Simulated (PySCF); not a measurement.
# Cl₅CrH₂O (-3): ligand-field states, spin distribution

Aim: compute the ligand-field states, spin distribution of Cl₅CrH₂O (-3) (`[OH2]->[Cr-3]([Cl])([Cl])([Cl])([Cl])[Cl]`).

Computed with PySCF 2.14.0 and routines of our own; the level stands in each step. Atoms count from 0.

### 1 The starting structure

9 atoms, charge -3, states of the metal's open shell are computed; geometry from: GFN2-xTB.

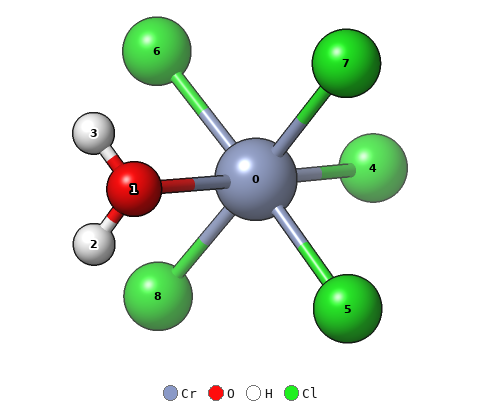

The starting geometry (chromium light blue, oxygen red, hydrogen white, chlorine green); sticks join atoms by distance alone.

### 2 Ligand-field states: state-averaged CASSCF in dichloromethane

Job settings and geometry (Å):

```
{"job": {"kind": "lf", "basis": {"metal": "x2c-TZVPall", "ligand": "x2c-SVPall"}, "nevpt": true, "tol": 5, "solvent": "dichloromethane"}, "charge": -3, "metal": "Cr", "open_shell": "d4"}
Cr     0.000000     0.000000     0.000000
O     -0.148586    -0.142770     2.311400
H      0.028794    -1.074640     2.556154
H     -1.066776     0.021000     2.558649
Cl    -0.014716    -0.019935    -2.475662
Cl     2.426248     0.001843     0.016849
Cl    -2.409719     0.006962     0.157038
Cl     0.004080     2.424163     0.022363
Cl     0.009200    -2.412111     0.151531
```

With the program's defaults for keys left out, this is: state-averaged CASSCF of the metal d shell, SC-NEVPT2 on the averaged canonical orbitals, state-interaction spin-orbit coupling.

Run with:

```
$ OMP_NUM_THREADS=1 python lf_run.py task.json out
```

The driver reads the jobs from task.json and runs them one after another.

The log of the run:

```text
basis functions 162, electrons 122, active (4e, 5o)
stage 1: DIIS on the effective Fock matrix, level shift 0.30
cycle   1  E = -3428.7332323266  dE = -3.429e+03  max|g| = 9.972e-01
cycle   2  E = -3426.4039649711  dE =  2.329e+00  max|g| = 1.785e+00
cycle   3  E = -3426.7476615922  dE = -3.437e-01  max|g| = 2.374e+00
cycle   4  E = -3429.6810274815  dE = -2.933e+00  max|g| = 3.009e-01
cycle   5  E = -3429.8635315873  dE = -1.825e-01  max|g| = 1.078e-01
cycle   6  E = -3429.8823267013  dE = -1.880e-02  max|g| = 4.283e-02
cycle   7  E = -3429.8862125973  dE = -3.886e-03  max|g| = 2.248e-02
cycle   8  E = -3429.8871332797  dE = -9.207e-04  max|g| = 6.071e-03
cycle   9  E = -3429.8872411106  dE = -1.078e-04  max|g| = 4.171e-03
cycle  10  E = -3429.8873003269  dE = -5.922e-05  max|g| = 2.324e-03
cycle  11  E = -3429.8873129772  dE = -1.265e-05  max|g| = 1.336e-03
cycle  12  E = -3429.8873160458  dE = -3.069e-06  max|g| = 7.880e-04
cycle  13  E = -3429.8873169440  dE = -8.982e-07  max|g| = 5.257e-04
cycle  14  E = -3429.8873173106  dE = -3.666e-07  max|g| = 3.476e-04
cycle  15  E = -3429.8873174955  dE = -1.850e-07  max|g| = 2.054e-04
cycle  16  E = -3429.8873175579  dE = -6.239e-08  max|g| = 1.280e-04
cycle  17  E = -3429.8873175789  dE = -2.096e-08  max|g| = 8.210e-05
cycle  18  E = -3429.8873175860  dE = -7.089e-09  max|g| = 6.127e-05
cycle  19  E = -3429.8873175899  dE = -3.894e-09  max|g| = 3.965e-05
cycle  20  E = -3429.8873175916  dE = -1.708e-09  max|g| = 2.429e-05
cycle  21  E = -3429.8873175923  dE = -6.644e-10  max|g| = 1.914e-05
cycle  22  E = -3429.8873175926  dE = -3.961e-10  max|g| = 1.626e-05
cycle  23  E = -3429.8873175928  dE = -1.801e-10  max|g| = 1.437e-05
cycle  24  E = -3429.8873175930  dE = -1.332e-10  max|g| = 9.435e-06
converged average energy = -3429.8873175930

 mult deg   label        CASSCF/cm-1   NEVPT2/cm-1
   5   1   5Eg                 0.0           0.0
   5   1   5Eg              2225.2        2530.5
   5   1   5T2g             8071.4        9804.7
   5   1   5T2g             8492.3       10180.8
   5   1   5T2g             8641.1       10374.8
   3   1   3T1g            14558.4       11693.7
   3   1   3T1g            14731.6       11922.8
   3   1   3T1g            14912.8       12185.9
   3   1   3Eg             19410.9       18428.8
   3   1   3T1g            20508.8       18671.0
   3   1   3T1g            20677.5       18968.9
   3   1   3T1g            20803.4       19148.5
   3   1   3Eg             20396.8       19611.3
   1   1   1T2g            23932.4       20341.8
   3   1   3T2g            21771.2       20412.9
   3   1   3T2g            21884.6       20569.6
   1   1   1T2g            24140.8       20625.9
   3   1   3T2g            22099.1       20742.6
   1   1   1T2g            24395.7       20761.3
   3   1   3A2g            23226.2       21237.3
   3   1   3A1g            24168.3       21914.2
   1   1   1Eg             24803.2       21986.4
   1   1   1Eg             25068.4       22378.8
   3   1   3Eg             26786.3       24703.0
   1   1   1A1g            28745.7       25031.8
   3   1   3Eg             27486.1       25392.5
   3   1   3T1g            27082.5       26882.0
   1   1   1T2g            29196.3       26940.0
   3   1   3T1g            27054.6       27081.6
   1   1   1T2g            29352.8       27121.5
   3   1   3T1g            27193.6       27250.3
   3   1   3T1g            28786.3       27381.1
   3   1   3T1g            28807.8       27524.8
   3   1   3T2g            27888.3       27535.6
   3   1   3T2g            28313.6       28126.2
   1   1   1A2g            29483.5       28174.9
   3   1   3T2g            28454.8       28332.7
   1   1   1T2g            30345.6       28536.1
   1   1   1T1g            30902.4       28693.9
   1   1   1T1g            31236.3       29271.8
   1   1   1T1g            31368.8       29424.4
   3   1   3T1g            30491.1       29752.7
   1   1   1Eg             34659.3       31607.6
   3   1   3Eg             34644.2       31726.3
   1   1   1Eg             35345.2       32099.7
   3   1   3T2g            33242.9       32633.4
   3   1   3T2g            33462.5       32705.0
   3   1   3T2g            33281.1       32713.6
   3   1   3T2g            36291.8       32764.1
   3   1   3T2g            36528.0       33012.0
   3   1   3T2g            36453.8       33019.0
   3   1   3Eg             34974.2       33476.2
   3   1   3T1g            34883.4       33923.0
   3   1   3T1g            33897.8       34116.1
   1   1   1Eg             37734.4       35168.2
   3   1   3T1g            35008.0       35190.9
   1   1   1T2g            36192.7       35997.7
   1   1   1T2g            36361.3       36114.9
   1   1   1T2g            36440.6       36338.9
   1   1   1A1g            39164.1       36595.5

spin-orbit levels / cm-1
      0.00  x1  5Eg 1.00
      0.02  x1  5Eg 1.00
      6.50  x2  5Eg 1.00
      8.66  x1  5Eg 1.00
   2527.61  x1  5Eg 1.00
   2530.12  x1  5Eg 1.00
   2530.20  x1  5Eg 1.00
   2537.77  x1  5Eg 1.00
   2537.78  x1  5Eg 1.00
   9776.62  x1  5T2g 0.93 5T2g 0.06
   9778.41  x1  5T2g 0.93 5T2g 0.07
   9787.12  x1  5T2g 0.96
   9798.65  x1  5T2g 0.96
   9800.03  x1  5T2g 0.97
  10136.16  x1  5T2g 0.81 5T2g 0.19
  10136.86  x1  5T2g 0.80 5T2g 0.19
  10186.04  x1  5T2g 0.91 5T2g 0.05 5T2g 0.03
  10198.28  x1  5T2g 0.84 5T2g 0.10 5T2g 0.06
  10213.45  x1  5T2g 0.93 5T2g 0.05
  10396.17  x1  5T2g 0.98
  10402.50  x1  5T2g 0.93 5T2g 0.06
  10423.11  x1  5T2g 0.87 5T2g 0.09 5T2g 0.04
  10445.74  x1  5T2g 0.80 5T2g 0.18
  10447.27  x1  5T2g 0.80 5T2g 0.18
  11662.61  x1  3T1g 0.89 3T1g 0.09
  11685.70  x1  3T1g 0.93 3T1g 0.07
  11695.18  x1  3T1g 0.99
  11919.80  x1  3T1g 0.96 3T1g 0.04
  11938.88  x1  3T1g 0.87 3T1g 0.10
  11953.44  x1  3T1g 0.93 3T1g 0.07
```

Wall time 17 s (1 thread of AMD EPYC 7R13, shared host); peak memory 0.42 GiB.

Key values:

```csv
quantity,value
spin-orbit constant ζ,225 cm⁻¹
```

Powder susceptibility:

```csv
T (K),χT (cm³ K/mol),μ(eff)
2,2.340,4.33
5,2.709,4.65
10,2.869,4.79
20,2.925,4.84
30,2.937,4.85
50,2.946,4.85
75,2.950,4.86
100,2.953,4.86
150,2.958,4.86
200,2.963,4.87
250,2.967,4.87
300,2.971,4.88
```

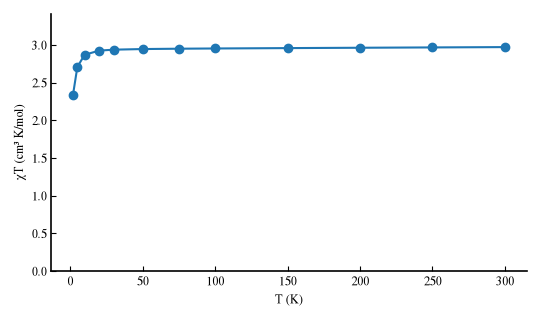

χT against temperature.

### 3 Spin distribution: unrestricted DFT, spin states

The job, as its differences from that of step 2:

```diff
@@ -1,2 +1,2 @@
-{"job": {"kind": "lf", "basis": {"metal": "x2c-TZVPall", "ligand": "x2c-SVPall"}, "nevpt": true, "tol": 5, "solvent": "dichloromethane"}, "charge": -3, "metal": "Cr", "open_shell": "d4"}
+{"job": {"kind": "spin", "xc": "M06-L"}, "charge": -3, "metal": "Cr", "open_shell": "d4"}
 Cr     0.000000     0.000000     0.000000
```

With the program's defaults for keys left out, this is: unrestricted DFT energies of the spin multiplicities at one geometry, beside CASSCF and NEVPT2 of the metal shell.

The log of the run:

```text
multiplicity 5
final grid: 93936 points
cycle   1  E = -3435.1081193695  dE = -1.987e-02  |g| = 2.170e-01  |ddm| = 4.963e-01
cycle   2  E = -3434.7894192381  dE =  3.187e-01  |g| = 8.673e-01  |ddm| = 2.329e+00
cycle   3  E = -3435.1262749356  dE = -3.369e-01  |g| = 3.703e-02  |ddm| = 2.267e+00
cycle   4  E = -3435.1266421218  dE = -3.672e-04  |g| = 2.607e-02  |ddm| = 5.187e-02
cycle   5  E = -3435.1268777818  dE = -2.357e-04  |g| = 7.676e-03  |ddm| = 2.210e-02
cycle   6  E = -3435.1268988257  dE = -2.104e-05  |g| = 2.325e-03  |ddm| = 8.454e-03
cycle   7  E = -3435.1269012053  dE = -2.380e-06  |g| = 4.470e-04  |ddm| = 2.841e-03
cycle   8  E = -3435.1269013057  dE = -1.004e-07  |g| = 1.054e-04  |ddm| = 7.359e-04
converged SCF energy = -3435.1269013057
multiplicity 3
final grid: 93936 points
cycle   1  E = -3435.0564685147  dE = -2.934e-02  |g| = 2.315e-01  |ddm| = 5.448e-01
cycle   2  E = -3433.5900095563  dE =  1.466e+00  |g| = 1.489e+00  |ddm| = 5.128e+00
cycle   3  E = -3435.0688602239  dE = -1.479e+00  |g| = 1.464e-01  |ddm| = 5.128e+00
cycle   4  E = -3435.0736264669  dE = -4.766e-03  |g| = 1.046e-01  |ddm| = 9.173e-02
cycle   5  E = -3435.0772975490  dE = -3.671e-03  |g| = 4.381e-02  |ddm| = 7.145e-02
cycle   6  E = -3435.0780787818  dE = -7.812e-04  |g| = 8.405e-03  |ddm| = 5.062e-02
cycle   7  E = -3435.0781425395  dE = -6.376e-05  |g| = 2.467e-03  |ddm| = 2.038e-02
cycle   8  E = -3435.0781856306  dE = -4.309e-05  |g| = 2.513e-03  |ddm| = 2.081e-02
cycle   9  E = -3435.0781513615  dE =  3.427e-05  |g| = 2.362e-03  |ddm| = 1.609e-02
cycle  10  E = -3435.0779973277  dE =  1.540e-04  |g| = 1.643e-03  |ddm| = 1.274e-01
cycle  11  E = -3435.0779945064  dE =  2.821e-06  |g| = 1.003e-03  |ddm| = 1.611e-02
cycle  12  E = -3435.0779945769  dE = -7.050e-08  |g| = 4.647e-04  |ddm| = 4.967e-03
converged SCF energy = -3435.0779945769
```

Run time: 32 s. Hardware: 1 thread of AMD EPYC 7R13, shared host; peak memory 0.67 GiB.

### 4 Spin distribution: unrestricted DFT, spin states

The job, as its differences from that of step 3:

```diff
@@ -1,2 +1,2 @@
-{"job": {"kind": "spin", "xc": "M06-L"}, "charge": -3, "metal": "Cr", "open_shell": "d4"}
+{"job": {"kind": "spin", "xc": "BHandHLYP"}, "charge": -3, "metal": "Cr", "open_shell": "d4"}
 Cr     0.000000     0.000000     0.000000
```

With the program's defaults for keys left out, this is: unrestricted DFT energies of the spin multiplicities at one geometry, beside CASSCF and NEVPT2 of the metal shell.

The log of the run:

```text
multiplicity 5
final grid: 93936 points
cycle   1  E = -3435.1075872883  dE = -2.110e-02  |g| = 7.922e-02  |ddm| = 3.152e-01
cycle   2  E = -3435.1078816505  dE = -2.944e-04  |g| = 8.454e-02  |ddm| = 1.362e-01
cycle   3  E = -3435.1099559818  dE = -2.074e-03  |g| = 6.402e-03  |ddm| = 5.982e-02
cycle   4  E = -3435.1099843093  dE = -2.833e-05  |g| = 2.246e-03  |ddm| = 1.175e-02
cycle   5  E = -3435.1099905807  dE = -6.271e-06  |g| = 6.124e-04  |ddm| = 5.299e-03
cycle   6  E = -3435.1099910820  dE = -5.014e-07  |g| = 4.416e-04  |ddm| = 1.689e-03
converged SCF energy = -3435.1099910820
multiplicity 3
final grid: 93936 points
cycle   1  E = -3435.0599660038  dE = -2.579e-02  |g| = 7.926e-02  |ddm| = 3.277e-01
cycle   2  E = -3435.0603114956  dE = -3.455e-04  |g| = 9.592e-02  |ddm| = 1.352e-01
cycle   3  E = -3435.0631139378  dE = -2.802e-03  |g| = 1.060e-02  |ddm| = 6.285e-02
cycle   4  E = -3435.0633035957  dE = -1.897e-04  |g| = 7.132e-03  |ddm| = 2.011e-02
cycle   5  E = -3435.0634396322  dE = -1.360e-04  |g| = 4.599e-03  |ddm| = 1.638e-02
cycle   6  E = -3435.0635239599  dE = -8.433e-05  |g| = 3.463e-03  |ddm| = 1.431e-02
cycle   7  E = -3435.0635964603  dE = -7.250e-05  |g| = 1.018e-03  |ddm| = 2.330e-02
cycle   8  E = -3435.0636031587  dE = -6.698e-06  |g| = 6.466e-04  |ddm| = 6.791e-03
cycle   9  E = -3435.0636048765  dE = -1.718e-06  |g| = 6.394e-04  |ddm| = 1.740e-03
cycle  10  E = -3435.0636055800  dE = -7.035e-07  |g| = 6.533e-04  |ddm| = 6.712e-04
converged SCF energy = -3435.0636055800
```

It took 25 s on 1 thread of AMD EPYC 7R13, shared host; peak memory 0.63 GiB.

### 5 Ligand-field states: state-averaged CASSCF (solvent acetonitrile) in acetonitrile

The job, as its differences from that of step 4:

```diff
@@ -1,2 +1,2 @@
-{"job": {"kind": "spin", "xc": "BHandHLYP"}, "charge": -3, "metal": "Cr", "open_shell": "d4"}
+{"job": {"kind": "lf", "basis": {"metal": "x2c-TZVPall", "ligand": "x2c-SVPall"}, "nevpt": true, "tol": 5, "solvent": "acetonitrile"}, "charge": -3, "metal": "Cr", "open_shell": "d4"}
 Cr     0.000000     0.000000     0.000000
```

Method: state-averaged CASSCF of the metal d shell, SC-NEVPT2 on the averaged canonical orbitals, state-interaction spin-orbit coupling.

The log of the run:

```text
basis functions 162, electrons 122, active (4e, 5o)
stage 1: DIIS on the effective Fock matrix, level shift 0.30
cycle   1  E = -3428.7147874417  dE = -3.429e+03  max|g| = 9.905e-01
cycle   2  E = -3427.2936647526  dE =  1.421e+00  max|g| = 1.463e+00
cycle   3  E = -3426.9531201602  dE =  3.405e-01  max|g| = 2.011e+00
cycle   4  E = -3429.7957196033  dE = -2.843e+00  max|g| = 2.850e-01
cycle   5  E = -3429.9152697690  dE = -1.196e-01  max|g| = 1.268e-01
cycle   6  E = -3429.9397663983  dE = -2.450e-02  max|g| = 5.987e-02
cycle   7  E = -3429.9455625017  dE = -5.796e-03  max|g| = 2.505e-02
cycle   8  E = -3429.9463752072  dE = -8.127e-04  max|g| = 1.289e-02
cycle   9  E = -3429.9466337645  dE = -2.586e-04  max|g| = 4.051e-03
cycle  10  E = -3429.9466805739  dE = -4.681e-05  max|g| = 2.369e-03
cycle  11  E = -3429.9466956091  dE = -1.504e-05  max|g| = 1.554e-03
...
cycle  32  E = -3429.9467019030  dE = -1.532e-10  max|g| = 4.214e-05
cycle  33  E = -3429.9467019036  dE = -5.757e-10  max|g| = 2.935e-05
cycle  34  E = -3429.9467019038  dE = -1.824e-10  max|g| = 2.385e-05
cycle  35  E = -3429.9467019039  dE = -1.487e-10  max|g| = 2.101e-05
cycle  36  E = -3429.9467019040  dE = -1.110e-10  max|g| = 1.815e-05
cycle  37  E = -3429.9467019041  dE = -8.777e-11  max|g| = 1.516e-05
cycle  38  E = -3429.9467019042  dE = -1.050e-10  max|g| = 1.451e-05
cycle  39  E = -3429.9467019043  dE = -4.320e-11  max|g| = 1.275e-05
cycle  40  E = -3429.9467019043  dE = -2.865e-11  max|g| = 1.116e-05
stage 2: quasi-Newton rotations from the point of smallest gradient
cycle  42  E = -3429.9467019044  dE = -8.549e-11  max|g| = 2.071e-06
converged average energy = -3429.9467019044

 mult deg   label        CASSCF/cm-1   NEVPT2/cm-1
   5   1   5Eg                 0.0           0.0
   5   1   5Eg              2184.4        2480.7
   5   1   5T2g             8097.9        9840.5
   5   1   5T2g             8508.6       10206.3
   5   1   5T2g             8648.4       10389.9
   3   1   3T1g            14510.0       11628.2
   3   1   3T1g            14678.9       11851.3
   3   1   3T1g            14843.3       12092.3
   3   1   3Eg             19403.3       18422.5
   3   1   3T1g            20489.8       18658.9
   3   1   3T1g            20656.3       18942.5
   3   1   3T1g            20775.9       19118.8
   3   1   3Eg             20370.7       19582.5
   1   1   1T2g            23885.3       20277.7
   3   1   3T2g            21751.5       20386.1
   3   1   3T2g            21860.3       20537.4
   1   1   1T2g            24088.0       20553.0
   1   1   1T2g            24332.7       20666.5
   3   1   3T2g            22068.8       20703.6
   3   1   3A2g            23209.1       21219.9
   3   1   3A1g            24140.2       21878.4
   1   1   1Eg             24755.0       21937.0
   1   1   1Eg             25011.0       22300.7
   3   1   3Eg             26772.4       24641.5
   1   1   1A1g            28709.6       24981.0
   3   1   3Eg             27459.8       25346.9
   1   1   1T2g            29179.0       26925.4
   3   1   3T1g            27091.4       26942.0
   3   1   3T1g            27065.2       27096.7
   1   1   1T2g            29331.4       27102.8
   3   1   3T1g            27205.1       27258.5
   3   1   3T1g            28802.7       27411.4
   3   1   3T1g            28828.9       27563.6
   3   1   3T2g            27909.4       27570.4
   3   1   3T2g            28320.1       28137.6
   1   1   1A2g            29458.9       28150.3
   3   1   3T2g            28457.3       28339.1
   1   1   1T2g            30308.5       28491.2
   1   1   1T1g            30890.1       28680.0
   1   1   1T1g            31215.6       29244.8
   1   1   1T1g            31345.5       29394.3
   3   1   3T1g            30484.0       29748.0
   1   1   1Eg             34653.4       31587.7
   3   1   3Eg             34651.7       31747.2
   1   1   1Eg             35321.2       32061.9
   3   1   3T2g            33277.0       32672.7
   3   1   3T2g            33485.7       32738.1
   3   1   3T2g            33312.7       32748.2
   3   1   3T2g            36287.8       32757.7
   3   1   3T2g            36447.4       33011.4
   3   1   3T2g            36523.4       33014.1
   3   1   3Eg             34894.3       33226.4
   3   1   3T1g            33950.7       34184.8
   3   1   3T1g            34983.1       34210.3
   1   1   1Eg             37747.4       35195.7
   3   1   3T1g            35035.2       35230.6
   1   1   1T2g            36206.4       36020.5
   1   1   1T2g            36370.1       36135.5
   1   1   1T2g            36458.9       36365.1
   1   1   1A1g            39169.5       36617.0

spin-orbit levels / cm-1
      0.00  x1  5Eg 1.00
      0.02  x1  5Eg 1.00
      6.50  x2  5Eg 1.00
      8.66  x1  5Eg 1.00
   2477.89  x1  5Eg 1.00
   2480.40  x1  5Eg 1.00
   2480.48  x1  5Eg 1.00
   2488.03  x1  5Eg 1.00
   2488.04  x1  5Eg 1.00
   9811.65  x1  5T2g 0.93 5T2g 0.06
   9813.42  x1  5T2g 0.92 5T2g 0.07
   9822.34  x1  5T2g 0.95 5T2g 0.03
   9833.93  x1  5T2g 0.96
   9835.36  x1  5T2g 0.97
  10159.16  x1  5T2g 0.80 5T2g 0.20
  10159.83  x1  5T2g 0.79 5T2g 0.20
  10211.07  x1  5T2g 0.90 5T2g 0.06 5T2g 0.04
  10223.07  x1  5T2g 0.83 5T2g 0.10 5T2g 0.06
  10239.31  x1  5T2g 0.93 5T2g 0.06
  10411.49  x1  5T2g 0.97
  10418.37  x1  5T2g 0.93 5T2g 0.07
  10439.80  x1  5T2g 0.86 5T2g 0.10 5T2g 0.04
  10463.40  x1  5T2g 0.79 5T2g 0.20
  10464.89  x1  5T2g 0.79 5T2g 0.19
  11595.72  x1  3T1g 0.88 3T1g 0.09
  11619.70  x1  3T1g 0.92 3T1g 0.07
  11629.26  x1  3T1g 0.98
  11847.16  x1  3T1g 0.95 3T1g 0.05
  11867.52  x1  3T1g 0.86 3T1g 0.11
  11882.54  x1  3T1g 0.92 3T1g 0.07
```

Wall time 19 s (1 thread of AMD EPYC 7R13, shared host); peak memory 0.45 GiB.

From this job:

```csv
quantity,value
spin-orbit constant ζ,225 cm⁻¹
```

Powder susceptibility:

```csv
T (K),χT (cm³ K/mol),μ(eff)
2,2.340,4.33
20,2.925,4.84
100,2.953,4.86
300,2.972,4.88
```

(Part 1 of 2 ends here.)
